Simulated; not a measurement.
**Run report: Ge2H4, molecular dynamics (part 1 of 3)**

- system: Ge2H4
- method: UKS BLYP-D4/def2-SVPD

It belongs to a series of runs on one base structure; here: dynamics from the highest image of the converged band.

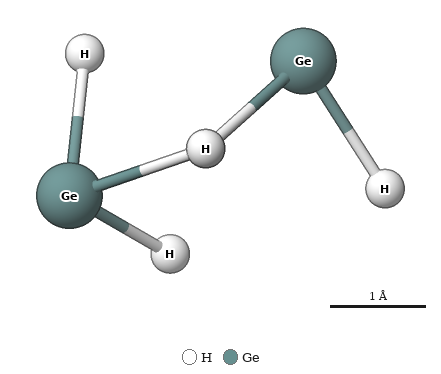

The structure as given in the input (ball-and-stick view, seen at a tilt). Sticks mark near contacts. Bond lengths as drawn: Ge–H 1.61 to 1.82 Å.

**Input file**
```yaml
crystal:
  periodic: [false, false, false]
  atoms:
    - { symbol: H, position_ang: [-1.322832, -0.265327, 0.327787] }
    - { symbol: Ge, position_ang: [1.12777, -0.782106, -0.333811] }
    - { symbol: Ge, position_ang: [-0.858627, 1.240519, -0.021087] }
    - { symbol: H, position_ang: [-0.216147, 0.768799, -1.443792] }
    - { symbol: H, position_ang: [0.725695, 0.727676, 0.591124] }
    - { symbol: H, position_ang: [0.54414, -1.689462, 0.879878] }
magnetization:
  spin_polarized: true
basis:
  gaussian: { orbitals: def2-SVPD }
hamiltonian:
  xc: blyp
  dispersion: d4
md:
  timestep: 0.5
  n_steps: 200
  ensemble: nve
  temperature: 300.0
  initial_velocities: maxwell_boltzmann
  seed: 6720
```

Hardware: 4 threads of Arm Neoverse N1, 16 GiB of memory available, shared host.

Command:
```bash
dft run input.yaml --threads 4 --pin off --max-ram 5120MiB --backend cpu --events-out ev --progress --plain --runs-dir out
```

**Log**
```
Engine: dft, aarch64-unknown-linux-gnu
Functional definition: BLYP
  parameter beta = 0.0042
  parameter a = 0.04918
  parameter b = 0.132
  parameter c = 0.2533
  parameter d = 0.349
  exchange = b88_x(beta = beta)
  correlation = lyp_c(a = a, b = b, c = c, d = d)
1074 factors; their error is unknown
mean field evaluation 1: about -113086.7057 eV, gradient 2.1e1 eV
mean field evaluation 2: about -113085.6222 eV, gradient 2.6e1 eV
mean field evaluation 4: about -113088.3945 eV, gradient 1.9e0 eV
mean field evaluation 8: about -113088.4160 eV, gradient 2.6e-2 eV
mean field evaluation 16: about -113088.3862 eV, gradient 1.0e-5 eV
mean field -113088.38621328 eV, -4155.9215392768 hartree, gradient 1.0e-5 eV, S^2 0.000000; 0 other end points of the search recorded, 0 dependent functions left out
the calculation of the forces begins
reference -113088.38651501 eV, -4155.9215503652 hartree; 34, 34 occupied and 74, 74 virtual orbitals, 1074 factors
md step     0: t =     0.00 fs  T =   300.0 K  F+E_penalty+E_count = -113088.65712223 eV  E_kin = 0.155112 eV  conserved = -113088.50201024 eV  (33 SCF iters)
these checks for a lower state are left out or cut short: starts, cluster_reference, orbital_swaps, neighbouring_geometries, increment
1074 factors; their error is unknown
mean field -113088.38455248 eV, -4155.9214782433 hartree, gradient 6.8e-5 eV, S^2 0.000000; 0 other end points of the search recorded, 0 dependent functions left out
the calculation of the forces begins
reference -113088.38485426 eV, -4155.9214893338 hartree; 34, 34 occupied and 74, 74 virtual orbitals, 1074 factors
md step     1: t =     0.50 fs  T =   297.7 K  F+E_penalty+E_count = -113088.65592159 eV  E_kin = 0.153928 eV  conserved = -113088.50199324 eV  (31 SCF iters, 3 dispersion substeps)
[... from here on the SCF iterations and repeated set-up lines of each step are left out, up to the last step ...]
md step     2: t =     1.00 fs  T =   291.1 K  F+E_penalty+E_count = -113088.65249317 eV  E_kin = 0.150530 eV  conserved = -113088.50196337 eV  (30 SCF iters, 3 dispersion substeps)
md step     3: t =     1.50 fs  T =   281.1 K  F+E_penalty+E_count = -113088.64727387 eV  E_kin = 0.145348 eV  conserved = -113088.50192563 eV  (31 SCF iters, 3 dispersion substeps)
md step     4: t =     2.00 fs  T =   268.7 K  F+E_penalty+E_count = -113088.64083483 eV  E_kin = 0.138951 eV  conserved = -113088.50188430 eV  (31 SCF iters, 3 dispersion substeps)
md step     5: t =     2.50 fs  T =   255.2 K  F+E_penalty+E_count = -113088.63381016 eV  E_kin = 0.131967 eV  conserved = -113088.50184346 eV  (30 SCF iters, 3 dispersion substeps)
md step     6: t =     3.00 fs  T =   241.8 K  F+E_penalty+E_count = -113088.62683370 eV  E_kin = 0.125028 eV  conserved = -113088.50180610 eV  (31 SCF iters, 3 dispersion substeps)
md step     7: t =     3.50 fs  T =   229.6 K  F+E_penalty+E_count = -113088.62048909 eV  E_kin = 0.118715 eV  conserved = -113088.50177380 eV  (31 SCF iters, 3 dispersion substeps)
md step     8: t =     4.00 fs  T =   219.6 K  F+E_penalty+E_count = -113088.61527597 eV  E_kin = 0.113527 eV  conserved = -113088.50174901 eV  (30 SCF iters, 3 dispersion substeps)
md step     9: t =     4.50 fs  T =   212.5 K  F+E_penalty+E_count = -113088.61158355 eV  E_kin = 0.109852 eV  conserved = -113088.50173187 eV  (31 SCF iters, 3 dispersion substeps)
md step    10: t =     5.00 fs  T =   208.8 K  F+E_penalty+E_count = -113088.60968063 eV  E_kin = 0.107958 eV  conserved = -113088.50172258 eV  (31 SCF iters, 3 dispersion substeps)
md step    11: t =     5.50 fs  T =   208.9 K  F+E_penalty+E_count = -113088.60971149 eV  E_kin = 0.107990 eV  conserved = -113088.50172114 eV  (33 SCF iters, 3 dispersion substeps)
md step    12: t =     6.00 fs  T =   212.7 K  F+E_penalty+E_count = -113088.61169806 eV  E_kin = 0.109971 eV  conserved = -113088.50172676 eV  (31 SCF iters, 3 dispersion substeps)
md step    13: t =     6.50 fs  T =   220.1 K  F+E_penalty+E_count = -113088.61554876 eV  E_kin = 0.113810 eV  conserved = -113088.50173899 eV  (31 SCF iters, 3 dispersion substeps)
md step    14: t =     7.00 fs  T =   230.8 K  F+E_penalty+E_count = -113088.62106927 eV  E_kin = 0.119313 eV  conserved = -113088.50175648 eV  (32 SCF iters, 3 dispersion substeps)
md step    15: t =     7.50 fs  T =   244.1 K  F+E_penalty+E_count = -113088.62797996 eV  E_kin = 0.126202 eV  conserved = -113088.50177818 eV  (32 SCF iters, 3 dispersion substeps)
md step    16: t =     8.00 fs  T =   259.4 K  F+E_penalty+E_count = -113088.63593579 eV  E_kin = 0.134134 eV  conserved = -113088.50180228 eV  (32 SCF iters, 3 dispersion substeps)
md step    17: t =     8.50 fs  T =   276.0 K  F+E_penalty+E_count = -113088.64455351 eV  E_kin = 0.142727 eV  conserved = -113088.50182690 eV  (31 SCF iters, 3 dispersion substeps)
md step    18: t =     9.00 fs  T =   293.2 K  F+E_penalty+E_count = -113088.65344318 eV  E_kin = 0.151593 eV  conserved = -113088.50184975 eV  (31 SCF iters, 3 dispersion substeps)
md step    19: t =     9.50 fs  T =   310.2 K  F+E_penalty+E_count = -113088.66224477 eV  E_kin = 0.160376 eV  conserved = -113088.50186827 eV  (31 SCF iters, 3 dispersion substeps)
md step    20: t =    10.00 fs  T =   326.4 K  F+E_penalty+E_count = -113088.67066763 eV  E_kin = 0.168788 eV  conserved = -113088.50188005 eV  (31 SCF iters, 3 dispersion substeps)
md step    21: t =    10.50 fs  T =   341.6 K  F+E_penalty+E_count = -113088.67852865 eV  E_kin = 0.176646 eV  conserved = -113088.50188304 eV  (31 SCF iters, 3 dispersion substeps)
md step    22: t =    11.00 fs  T =   355.7 K  F+E_penalty+E_count = -113088.68578429 eV  E_kin = 0.183908 eV  conserved = -113088.50187591 eV  (31 SCF iters, 3 dispersion substeps)
md step    23: t =    11.50 fs  T =   368.8 K  F+E_penalty+E_count = -113088.69255067 eV  E_kin = 0.190692 eV  conserved = -113088.50185824 eV  (30 SCF iters, 3 dispersion substeps)
md step    24: t =    12.00 fs  T =   381.5 K  F+E_penalty+E_count = -113088.69910620 eV  E_kin = 0.197275 eV  conserved = -113088.50183120 eV  (30 SCF iters, 3 dispersion substeps)
md step    25: t =    12.50 fs  T =   394.7 K  F+E_penalty+E_count = -113088.70587203 eV  E_kin = 0.204074 eV  conserved = -113088.50179845 eV  (30 SCF iters, 3 dispersion substeps)
md step    26: t =    13.00 fs  T =   409.3 K  F+E_penalty+E_count = -113088.71336464 eV  E_kin = 0.211601 eV  conserved = -113088.50176327 eV  (31 SCF iters, 3 dispersion substeps)
md step    27: t =    13.50 fs  T =   426.3 K  F+E_penalty+E_count = -113088.72213209 eV  E_kin = 0.220401 eV  conserved = -113088.50173094 eV  (30 SCF iters, 3 dispersion substeps)
md step    28: t =    14.00 fs  T =   446.7 K  F+E_penalty+E_count = -113088.73267187 eV  E_kin = 0.230965 eV  conserved = -113088.50170706 eV  (30 SCF iters, 3 dispersion substeps)
md step    29: t =    14.50 fs  T =   471.2 K  F+E_penalty+E_count = -113088.74534626 eV  E_kin = 0.243650 eV  conserved = -113088.50169625 eV  (30 SCF iters, 3 dispersion substeps)
md step    30: t =    15.00 fs  T =   500.2 K  F+E_penalty+E_count = -113088.76030934 eV  E_kin = 0.258608 eV  conserved = -113088.50170100 eV  (31 SCF iters, 3 dispersion substeps)
md step    31: t =    15.50 fs  T =   533.3 K  F+E_penalty+E_count = -113088.77746342 eV  E_kin = 0.275741 eV  conserved = -113088.50172239 eV  (29 SCF iters, 3 dispersion substeps)
md step    32: t =    16.00 fs  T =   570.0 K  F+E_penalty+E_count = -113088.79645845 eV  E_kin = 0.294700 eV  conserved = -113088.50175835 eV  (30 SCF iters, 3 dispersion substeps)
md step    33: t =    16.50 fs  T =   609.1 K  F+E_penalty+E_count = -113088.81675421 eV  E_kin = 0.314949 eV  conserved = -113088.50180506 eV  (29 SCF iters, 3 dispersion substeps)
md step    34: t =    17.00 fs  T =   649.6 K  F+E_penalty+E_count = -113088.83773382 eV  E_kin = 0.335876 eV  conserved = -113088.50185756 eV  (30 SCF iters, 3 dispersion substeps)
md step    35: t =    17.50 fs  T =   690.3 K  F+E_penalty+E_count = -113088.85881042 eV  E_kin = 0.356899 eV  conserved = -113088.50191109 eV  (29 SCF iters, 3 dispersion substeps)
md step    36: t =    18.00 fs  T =   730.1 K  F+E_penalty+E_count = -113088.87944578 eV  E_kin = 0.377483 eV  conserved = -113088.50196313 eV  (31 SCF iters, 3 dispersion substeps)
md step    37: t =    18.50 fs  T =   768.0 K  F+E_penalty+E_count = -113088.89908434 eV  E_kin = 0.397074 eV  conserved = -113088.50201040 eV  (30 SCF iters, 3 dispersion substeps)
md step    38: t =    19.00 fs  T =   802.8 K  F+E_penalty+E_count = -113088.91712358 eV  E_kin = 0.415073 eV  conserved = -113088.50205068 eV  (31 SCF iters, 3 dispersion substeps)
md step    39: t =    19.50 fs  T =   833.4 K  F+E_penalty+E_count = -113088.93296825 eV  E_kin = 0.430886 eV  conserved = -113088.50208221 eV  (31 SCF iters, 3 dispersion substeps)
md step    40: t =    20.00 fs  T =   858.8 K  F+E_penalty+E_count = -113088.94611896 eV  E_kin = 0.444014 eV  conserved = -113088.50210455 eV  (29 SCF iters, 3 dispersion substeps)
md step    41: t =    20.50 fs  T =   878.3 K  F+E_penalty+E_count = -113088.95622915 eV  E_kin = 0.454112 eV  conserved = -113088.50211668 eV  (31 SCF iters, 3 dispersion substeps)
md step    42: t =    21.00 fs  T =   891.6 K  F+E_penalty+E_count = -113088.96312575 eV  E_kin = 0.461006 eV  conserved = -113088.50211927 eV  (32 SCF iters, 3 dispersion substeps)
md step    43: t =    21.50 fs  T =   898.7 K  F+E_penalty+E_count = -113088.96680104 eV  E_kin = 0.464688 eV  conserved = -113088.50211318 eV  (31 SCF iters, 3 dispersion substeps)
md step    44: t =    22.00 fs  T =   899.9 K  F+E_penalty+E_count = -113088.96739513 eV  E_kin = 0.465296 eV  conserved = -113088.50209919 eV  (31 SCF iters, 3 dispersion substeps)
md step    45: t =    22.50 fs  T =   895.7 K  F+E_penalty+E_count = -113088.96517609 eV  E_kin = 0.463098 eV  conserved = -113088.50207825 eV  (31 SCF iters, 3 dispersion substeps)
md step    46: t =    23.00 fs  T =   886.7 K  F+E_penalty+E_count = -113088.96051784 eV  E_kin = 0.458467 eV  conserved = -113088.50205107 eV  (31 SCF iters, 3 dispersion substeps)
md step    47: t =    23.50 fs  T =   873.9 K  F+E_penalty+E_count = -113088.95387772 eV  E_kin = 0.451858 eV  conserved = -113088.50202000 eV  (31 SCF iters, 3 dispersion substeps)
md step    48: t =    24.00 fs  T =   858.3 K  F+E_penalty+E_count = -113088.94576650 eV  E_kin = 0.443780 eV  conserved = -113088.50198609 eV  (31 SCF iters, 3 dispersion substeps)
md step    49: t =    24.50 fs  T =   840.9 K  F+E_penalty+E_count = -113088.93672146 eV  E_kin = 0.434769 eV  conserved = -113088.50195200 eV  (30 SCF iters, 3 dispersion substeps)
md step    50: t =    25.00 fs  T =   822.7 K  F+E_penalty+E_count = -113088.92727276 eV  E_kin = 0.425353 eV  conserved = -113088.50191945 eV  (31 SCF iters, 3 dispersion substeps)
md step    51: t =    25.50 fs  T =   804.6 K  F+E_penalty+E_count = -113088.91791438 eV  E_kin = 0.416023 eV  conserved = -113088.50189105 eV  (30 SCF iters, 3 dispersion substeps)
md step    52: t =    26.00 fs  T =   787.6 K  F+E_penalty+E_count = -113088.90907389 eV  E_kin = 0.407205 eV  conserved = -113088.50186897 eV  (30 SCF iters, 3 dispersion substeps)
md step    53: t =    26.50 fs  T =   772.2 K  F+E_penalty+E_count = -113088.90108611 eV  E_kin = 0.399233 eV  conserved = -113088.50185359 eV  (30 SCF iters, 3 dispersion substeps)
md step    54: t =    27.00 fs  T =   758.8 K  F+E_penalty+E_count = -113088.89417777 eV  E_kin = 0.392332 eV  conserved = -113088.50184592 eV  (29 SCF iters, 3 dispersion substeps)
md step    55: t =    27.50 fs  T =   747.7 K  F+E_penalty+E_count = -113088.88845794 eV  E_kin = 0.386613 eV  conserved = -113088.50184543 eV  (29 SCF iters, 3 dispersion substeps)
md step    56: t =    28.00 fs  T =   739.0 K  F+E_penalty+E_count = -113088.88392461 eV  E_kin = 0.382073 eV  conserved = -113088.50185117 eV  (30 SCF iters, 3 dispersion substeps)
md step    57: t =    28.50 fs  T =   732.3 K  F+E_penalty+E_count = -113088.88048188 eV  E_kin = 0.378621 eV  conserved = -113088.50186092 eV  (29 SCF iters, 3 dispersion substeps)
md step    58: t =    29.00 fs  T =   727.4 K  F+E_penalty+E_count = -113088.87796935 eV  E_kin = 0.376097 eV  conserved = -113088.50187253 eV  (30 SCF iters, 3 dispersion substeps)
md step    59: t =    29.50 fs  T =   724.0 K  F+E_penalty+E_count = -113088.87619531 eV  E_kin = 0.374312 eV  conserved = -113088.50188350 eV  (30 SCF iters, 3 dispersion substeps)
md step    60: t =    30.00 fs  T =   721.6 K  F+E_penalty+E_count = -113088.87497149 eV  E_kin = 0.373079 eV  conserved = -113088.50189223 eV  (29 SCF iters, 3 dispersion substeps)
md step    61: t =    30.50 fs  T =   720.0 K  F+E_penalty+E_count = -113088.87414061 eV  E_kin = 0.372243 eV  conserved = -113088.50189735 eV  (29 SCF iters, 3 dispersion substeps)
md step    62: t =    31.00 fs  T =   718.9 K  F+E_penalty+E_count = -113088.87359633 eV  E_kin = 0.371698 eV  conserved = -113088.50189859 eV  (29 SCF iters, 3 dispersion substeps)
md step    63: t =    31.50 fs  T =   718.3 K  F+E_penalty+E_count = -113088.87329052 eV  E_kin = 0.371394 eV  conserved = -113088.50189615 eV  (29 SCF iters, 3 dispersion substeps)
md step    64: t =    32.00 fs  T =   718.2 K  F+E_penalty+E_count = -113088.87323059 eV  E_kin = 0.371339 eV  conserved = -113088.50189116 eV  (32 SCF iters, 3 dispersion substeps)
md step    65: t =    32.50 fs  T =   718.7 K  F+E_penalty+E_count = -113088.87346570 eV  E_kin = 0.371581 eV  conserved = -113088.50188464 eV  (30 SCF iters, 3 dispersion substeps)
md step    66: t =    33.00 fs  T =   719.8 K  F+E_penalty+E_count = -113088.87406788 eV  E_kin = 0.372190 eV  conserved = -113088.50187826 eV  (28 SCF iters, 3 dispersion substeps)
md step    67: t =    33.50 fs  T =   721.9 K  F+E_penalty+E_count = -113088.87510782 eV  E_kin = 0.373234 eV  conserved = -113088.50187345 eV  (30 SCF iters, 3 dispersion substeps)
md step    68: t =    34.00 fs  T =   724.8 K  F+E_penalty+E_count = -113088.87663231 eV  E_kin = 0.374760 eV  conserved = -113088.50187244 eV  (29 SCF iters, 3 dispersion substeps)
md step    69: t =    34.50 fs  T =   728.7 K  F+E_penalty+E_count = -113088.87864096 eV  E_kin = 0.376765 eV  conserved = -113088.50187564 eV  (30 SCF iters, 3 dispersion substeps)
md step    70: t =    35.00 fs  T =   733.4 K  F+E_penalty+E_count = -113088.88107343 eV  E_kin = 0.379190 eV  conserved = -113088.50188360 eV  (29 SCF iters, 3 dispersion substeps)
md step    71: t =    35.50 fs  T =   738.6 K  F+E_penalty+E_count = -113088.88380282 eV  E_kin = 0.381906 eV  conserved = -113088.50189648 eV  (29 SCF iters, 3 dispersion substeps)
md step    72: t =    36.00 fs  T =   744.1 K  F+E_penalty+E_count = -113088.88663775 eV  E_kin = 0.384725 eV  conserved = -113088.50191253 eV  (30 SCF iters, 3 dispersion substeps)
md step    73: t =    36.50 fs  T =   749.3 K  F+E_penalty+E_count = -113088.88933932 eV  E_kin = 0.387409 eV  conserved = -113088.50193061 eV  (29 SCF iters, 3 dispersion substeps)
md step    74: t =    37.00 fs  T =   753.7 K  F+E_penalty+E_count = -113088.89164557 eV  E_kin = 0.389696 eV  conserved = -113088.50194988 eV  (30 SCF iters, 3 dispersion substeps)
md step    75: t =    37.50 fs  T =   756.9 K  F+E_penalty+E_count = -113088.89330149 eV  E_kin = 0.391334 eV  conserved = -113088.50196758 eV  (30 SCF iters, 3 dispersion substeps)
md step    76: t =    38.00 fs  T =   758.4 K  F+E_penalty+E_count = -113088.89409679 eV  E_kin = 0.392116 eV  conserved = -113088.50198098 eV  (30 SCF iters, 3 dispersion substeps)
md step    77: t =    38.50 fs  T =   758.0 K  F+E_penalty+E_count = -113088.89389896 eV  E_kin = 0.391911 eV  conserved = -113088.50198761 eV  (30 SCF iters, 3 dispersion substeps)
md step    78: t =    39.00 fs  T =   755.6 K  F+E_penalty+E_count = -113088.89268120 eV  E_kin = 0.390695 eV  conserved = -113088.50198621 eV  (30 SCF iters, 3 dispersion substeps)
md step    79: t =    39.50 fs  T =   751.5 K  F+E_penalty+E_count = -113088.89054034 eV  E_kin = 0.388565 eV  conserved = -113088.50197573 eV  (30 SCF iters, 3 dispersion substeps)
md step    80: t =    40.00 fs  T =   746.1 K  F+E_penalty+E_count = -113088.88770681 eV  E_kin = 0.385751 eV  conserved = -113088.50195589 eV  (30 SCF iters, 3 dispersion substeps)
md step    81: t =    40.50 fs  T =   740.0 K  F+E_penalty+E_count = -113088.88454173 eV  E_kin = 0.382614 eV  conserved = -113088.50192786 eV  (28 SCF iters, 3 dispersion substeps)
md step    82: t =    41.00 fs  T =   734.2 K  F+E_penalty+E_count = -113088.88151624 eV  E_kin = 0.379622 eV  conserved = -113088.50189462 eV  (29 SCF iters, 3 dispersion substeps)
md step    83: t =    41.50 fs  T =   729.7 K  F+E_penalty+E_count = -113088.87916962 eV  E_kin = 0.377309 eV  conserved = -113088.50186045 eV  (30 SCF iters, 3 dispersion substeps)
md step    84: t =    42.00 fs  T =   727.6 K  F+E_penalty+E_count = -113088.87804732 eV  E_kin = 0.376217 eV  conserved = -113088.50183009 eV  (30 SCF iters, 3 dispersion substeps)
md step    85: t =    42.50 fs  T =   728.8 K  F+E_penalty+E_count = -113088.87862683 eV  E_kin = 0.376818 eV  conserved = -113088.50180927 eV  (30 SCF iters, 3 dispersion substeps)
md step    86: t =    43.00 fs  T =   733.9 K  F+E_penalty+E_count = -113088.88123851 eV  E_kin = 0.379436 eV  conserved = -113088.50180227 eV  (33 SCF iters, 3 dispersion substeps)
md step    87: t =    43.50 fs  T =   743.1 K  F+E_penalty+E_count = -113088.88600109 eV  E_kin = 0.384189 eV  conserved = -113088.50181171 eV  (30 SCF iters, 3 dispersion substeps)
md step    88: t =    44.00 fs  T =   756.1 K  F+E_penalty+E_count = -113088.89278286 eV  E_kin = 0.390945 eV  conserved = -113088.50183770 eV  (30 SCF iters, 3 dispersion substeps)
md step    89: t =    44.50 fs  T =   772.3 K  F+E_penalty+E_count = -113088.90119832 eV  E_kin = 0.399321 eV  conserved = -113088.50187713 eV  (29 SCF iters, 3 dispersion substeps)
md step    90: t =    45.00 fs  T =   790.5 K  F+E_penalty+E_count = -113088.91064519 eV  E_kin = 0.408718 eV  conserved = -113088.50192693 eV  (29 SCF iters, 3 dispersion substeps)
md step    91: t =    45.50 fs  T =   809.2 K  F+E_penalty+E_count = -113088.92036467 eV  E_kin = 0.418384 eV  conserved = -113088.50198084 eV  (30 SCF iters, 3 dispersion substeps)
md step    92: t =    46.00 fs  T =   826.8 K  F+E_penalty+E_count = -113088.92952626 eV  E_kin = 0.427493 eV  conserved = -113088.50203351 eV  (29 SCF iters, 3 dispersion substeps)
md step    93: t =    46.50 fs  T =   841.8 K  F+E_penalty+E_count = -113088.93731012 eV  E_kin = 0.435230 eV  conserved = -113088.50208018 eV  (30 SCF iters, 3 dispersion substeps)
md step    94: t =    47.00 fs  T =   852.7 K  F+E_penalty+E_count = -113088.94298165 eV  E_kin = 0.440864 eV  conserved = -113088.50211806 eV  (30 SCF iters, 3 dispersion substeps)
md step    95: t =    47.50 fs  T =   858.3 K  F+E_penalty+E_count = -113088.94594538 eV  E_kin = 0.443801 eV  conserved = -113088.50214420 eV  (31 SCF iters, 3 dispersion substeps)
md step    96: t =    48.00 fs  T =   858.0 K  F+E_penalty+E_count = -113088.94578582 eV  E_kin = 0.443628 eV  conserved = -113088.50215825 eV  (31 SCF iters, 3 dispersion substeps)
md step    97: t =    48.50 fs  T =   851.2 K  F+E_penalty+E_count = -113088.94228988 eV  E_kin = 0.440129 eV  conserved = -113088.50216059 eV  (31 SCF iters, 3 dispersion substeps)
md step    98: t =    49.00 fs  T =   838.1 K  F+E_penalty+E_count = -113088.93546114 eV  E_kin = 0.433309 eV  conserved = -113088.50215180 eV  (29 SCF iters, 3 dispersion substeps)
md step    99: t =    49.50 fs  T =   818.9 K  F+E_penalty+E_count = -113088.92552072 eV  E_kin = 0.423387 eV  conserved = -113088.50213344 eV  (31 SCF iters, 3 dispersion substeps)
md step   100: t =    50.00 fs  T =   794.4 K  F+E_penalty+E_count = -113088.91286020 eV  E_kin = 0.410752 eV  conserved = -113088.50210799 eV  (31 SCF iters, 3 dispersion substeps)
md step   101: t =    50.50 fs  T =   765.5 K  F+E_penalty+E_count = -113088.89789170 eV  E_kin = 0.395814 eV  conserved = -113088.50207730 eV  (33 SCF iters, 3 dispersion substeps)
```

Timing: the BLYP-D4/def2-SVPD dynamics run behind this (6 atoms in its input) needed 9.1 min of wall time on 4 threads of Arm Neoverse N1. The machine was shared, and the program was a development build.
